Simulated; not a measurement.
A ladder of methods for SbClF (SMILES [F][Sb][Cl])

SbClF: 3 atoms, total charge 0, spin state doublet. As SMILES, `[F][Sb][Cl]`. Geometry: relaxed at PBE0-D4/def2-TZVP.

```xyz
3

F    -0.8787    1.2318   -0.3476
Sb   -0.6009   -0.6583   -0.3672
Cl    1.4687   -0.6382    0.7015
```

Each level gives the vertical ionisation energy (to the singlet cation) (eV). The values are calculated.

```tsv
level	kind	program	value (eV)	less FCI/STO-3G	CPU time (all runs)
USVWN5/STO-3G	LDA	unnamed code	6.05	+0.75	3.3 s
U-revPBE/STO-3G	GGA	unnamed code	5.98	+0.68	5.6 s
UPBE/STO-3G	GGA	unnamed code	6.01	+0.71	6 s
U-r2SCAN/STO-3G	meta-GGA	unnamed code	6.24	+0.94	17 s
U-r2SCAN0/STO-3G	hybrid meta-GGA	unnamed code	6.59	+1.29	18 s
UBHLYP/STO-3G	global hybrid	unnamed code	6.64	+1.34	6.2 s
UHSE06/STO-3G	range-separated hybrid	unnamed code	6.45	+1.15	7.2 s
UCCSDT/STO-3G	coupled cluster or CI	unnamed code	5.32	+0.02	3.4 s
FCI/STO-3G	exact in the basis	unnamed code	5.30	0.00	3.1 s
```

FCI/STO-3G is exact within its basis and frozen core, so for wave-function methods in that basis the difference is their error; functionals converge differently with the basis, so for them it is only a difference. All-electron rows without a relativistic Hamiltonian named are non-relativistic. Spin-orbit coupling, which can split open shells on such heavy atoms by tenths of an eV, is left out. The values span 5.30 to 6.64 eV. All rows use very small basis sets, so none should be taken for the real molecule's value. In the correlated wave-function rows the outer d shell of Sb is correlated, in sets not made for it. In so small a basis fixed costs decide the times, and correlated methods can beat functionals. CPU times are rough (shared hosts).

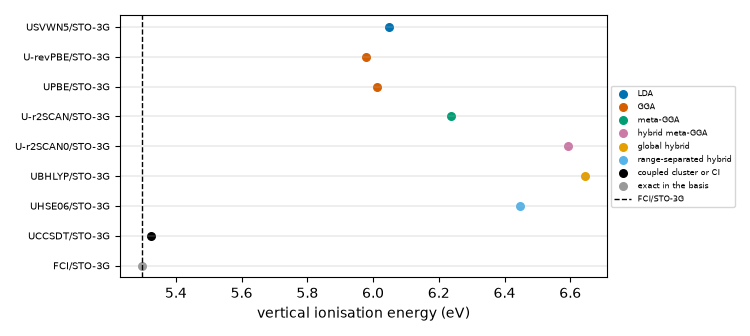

The values of the table, level by level.

Hardware used for the timed runs behind this: one thread of Arm Neoverse V1. The machines were shared with other jobs. The program was a development build.
